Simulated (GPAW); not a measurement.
# Alpha-Ga2S3 ferroelectric layer monolayer in an electric field, part 2 of 2

How does alpha-Ga2S3 ferroelectric layer monolayer screen a perpendicular field?

GPAW 26.7.0; GPAW, PAW setups; layer in a repeated cell with vacuum, relaxation of atoms and in-plane cell (the session's first sound run).

So far. Step 9 (Field on): The dipole is now 0.00222 e Å, against -0.094 in the run without a field.

## 10. Field on

Level of this step: GPAW, PAW setups; slab in vacuum (GPAW).

Contents of run.py:

```python
import json
import numpy as np
from ase import Atoms
from gpaw import GPAW, PW
from gpaw.external import ConstantElectricField

slab = Atoms(
    ['S', 'Ga', 'S', 'Ga', 'S'],
    positions=[
        [0.00000, -0.00000, 7.00000],
        [-0.00000, 2.10989, 8.06498],
        [-0.00000, 2.10989, 10.30453],
        [1.82722, 1.05494, 11.83906],
        [-0.00000, 0.00000, 12.98972]],
    cell=[[3.65444, -0.0, 0.0], [-1.82722, 3.16484, 0.0], [0.0, 0.0, 19.9897]],
    pbc=[True, True, False])

slab.calc = GPAW(mode=PW(400), xc='PBE', kpts={'size': (9, 9, 1), 'gamma': True},
                 occupations={'name': 'fermi-dirac', 'width': 0.05}, nbands='200%',
                 convergence={'density': 1e-05}, maxiter=200,
                 poissonsolver={'dipolelayer': 'xy'},
                 external=ConstantElectricField(0.3, [0, 0, 1]),
                 symmetry={'tolerance': 1e-3}, txt='slab.txt')
result = {}
energy = slab.get_potential_energy()
fermi = slab.calc.get_fermi_level()
v = slab.calc.get_electrostatic_potential().mean((0, 1)) - fermi
n = slab.calc.get_pseudo_density().mean((0, 1))
L = slab.cell[2, 2]
z = np.arange(len(v)) * L / len(v)
low, high = slab.positions[:, 2].min(), slab.positions[:, 2].max()
below, above = np.interp([low - 4.8, high + 4.8], z, v)
slopes = [np.interp(x, z, np.gradient(v, z)) for x in (low - 4.8, high + 4.8)]
eps = np.array([[slab.calc.get_eigenvalues(k, s) for k in range(len(slab.calc.get_ibz_k_points()))]
                for s in range(slab.calc.get_number_of_spins())]) - fermi
top, bottom = eps[eps < 0].max(), eps[eps > 0].min()
dipole = slab.get_dipole_moment()[2]
print(f'energy {energy:.4f} eV, Fermi level {fermi:.4f} eV, dipole {dipole:.5f} e A')
print(f'potential 4.8 A off the faces, from the Fermi level: lower {below:.4f} eV, upper {above:.4f} eV')
print(f'slope of the potential there: lower {slopes[0]:.5f}, upper {slopes[1]:.5f} eV/A')
print(f'nearest levels on the mesh: {top:.4f} and {bottom:.4f} eV')
print('magnetic moment', round(slab.get_magnetic_moment(), 3))
result.update(energy=energy, fermi=fermi, dipole=dipole, below=below, above=above, slopes=slopes, edges=[top, bottom],
              z=z.tolist(), v=v.tolist(), n=n.tolist(), positions=slab.positions.tolist(),
              forces=slab.get_forces(apply_constraint=False).tolist(), moments=slab.get_magnetic_moments().tolist())
json.dump(result, open('result.json', 'w'))
```

Launch:

```sh
$ OMP_NUM_THREADS=1 OPENBLAS_NUM_THREADS=1 python run.py
```

Output:

```text
energy -21.0731 eV, Fermi level -0.6590 eV, dipole 0.05037 e A
potential 4.8 A off the faces, from the Fermi level: lower 5.7012 eV, upper 4.9127 eV
slope of the potential there: lower -0.00000, upper -0.00002 eV/A
nearest levels on the mesh: -0.8117 and 0.6910 eV
magnetic moment 0.0
```

The job ended after 51 s (1 thread of AMD EPYC 7B13 (Zen 3), shared host; peak memory 0.29 GiB).

The electrostatic potential energy of an electron (without an applied field's), less the Fermi level, planar mean oscillates, so the rows of the table below give means over windows of 1.67 Å about each position, cut where the curve ends. Its maxima inside the range that stand out by 2 % of the span (Å: eV): 7.6: -8.86, 9.3: 2.14, 11.0: -2.71, 12.4: -7.47. Its minima: 7.1: -14.8, 8.0: -10.7, 10.3: -12.9, 11.9: -10.4, 13.0: -14.5.

Table of electrostatic potential energy of an electron (without an applied field's), less the Fermi level, planar mean by z; means over each step:

```tsv
z (Å)	electrostatic potential energy of an electron (without an applied field's), less the Fermi level, planar mean (eV)
0.83	5.66
2.50	5.70
4.17	5.68
5.84	2.86
7.51	-10.8
9.18	-1.13
10.86	-7.11
12.52	-10.2
14.20	2.61
15.86	4.90
17.54	4.91
19.20	4.94
```

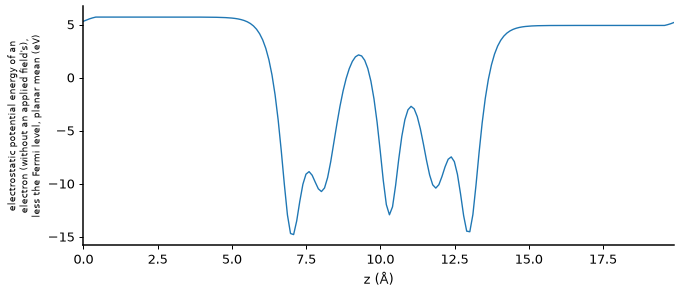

Electrostatic potential energy of an electron (without an applied field's), less the Fermi level, planar mean against z.

The dipole is now 0.0504 e Å, against -0.094 in the run without a field.

## 11. The series

The members are put on one axis.

This step: induced dipole against applied field (GPAW 26.7.0).

Dipole along the normal against field:

```tsv
field (V/Å)	dipole along the normal (e·Å)
-0.200	-0.190
-0.100	-0.142
-0.050	-0.118
0.000	-0.0943
0.050	-0.0699
0.100	-0.0459
0.200	0.00222
0.300	0.0504
```

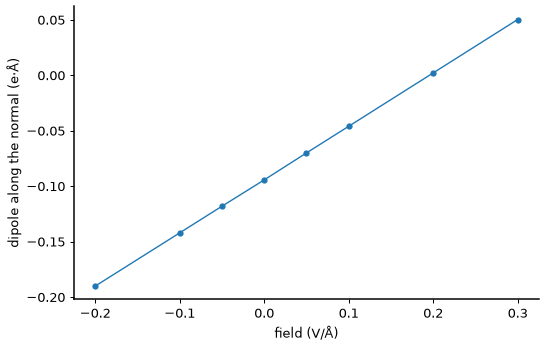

Dipole along the normal against field.

## 12. A changed run

One more run, with changed settings.

This step: GPAW, PAW setups; slab in vacuum (GPAW 26.7.0).

Edit run.py of step 10 so:

```diff
@@ -4,3 +4,2 @@
 from gpaw import GPAW, PW
-from gpaw.external import ConstantElectricField
 
@@ -15,3 +14,3 @@
     cell=[[3.65444, -0.0, 0.0], [-1.82722, 3.16484, 0.0], [0.0, 0.0, 19.9897]],
-    pbc=[True, True, False])
+    pbc=[True, True, True])
 
@@ -19,5 +18,4 @@
                  occupations={'name': 'fermi-dirac', 'width': 0.05}, nbands='200%',
-                 convergence={'density': 1e-05}, maxiter=200,
+                 convergence={'density': 1e-05}, maxiter=75,
                  poissonsolver={'dipolelayer': 'xy'},
-                 external=ConstantElectricField(0.3, [0, 0, 1]),
                  symmetry={'tolerance': 1e-3}, txt='slab.txt')
```

Output:

```text
AssertionError
```

It took 1.2 s on 1 thread; peak memory 0.13 GiB.

The input was rejected at the start.

The fault put into the input: a dipole layer in a cell that repeats along the normal (pbc_z = true).

## 13. What came out

```yaml
work_function_upper_and_lower_face_fermi_level_placed_in_the_gap_by_the_smearing: 6.029 and 4.558 eV
ionisation_energy_from_the_upper_face_highest_filled_level_on_the_mesh: 6.89 eV
electron_affinity_from_the_upper_face_lowest_empty_kohn_sham_level_on_the_mesh: 5.29 eV
dipole_along_the_normal: -0.0943 e Å
induced_dipole_per_field: 0.481 e Å per V/Å
out_of_plane_polarisability_per_area_alpha_eps_0_a: 7.52 Å
```

What this shows: The field induces 0.481 e Å per V/Å, a polarisable thickness α/(ε0 A) of 7.52 Å beside 5.99 Å between the outermost nuclei. A perfect conductor would give the distance between its two image planes; a dielectric of thickness t gives t(1 - 1/ε). The two faces differ by 1.5 eV, the step that the slab's dipole makes (e p/(ε0 A) gives 1.5 eV), so the dipole layer is needed. The levels nearest the Fermi level on the mesh lie 1.61 eV apart, so the slab is gapped there: the smearing puts the Fermi level inside the gap, and from either face the ionisation energy is the work function plus 0.86 eV. Both are Kohn-Sham levels on the mesh, and semilocal gaps are too small, so the affinity tends to come out too large and the ionisation energy too small. The induced dipole is linear in the field over this range. The relaxation of atoms and cell ran in a fully periodic cell without the dipole layer, so the atoms of this polar layer felt a small spurious field. The layer's cell and atoms come from the relaxation; spin-orbit coupling and temperature are left out.

[Logs are printed without paths, hosts, clocks, repeated set-up lines and the standing remarks that a program may print on its own settings, such as how far it seeks lower states.]

[Hosts, paths, dates, database ids (printed as entryN), source tags and the programs' standing remarks are cut or masked in the printed files.]
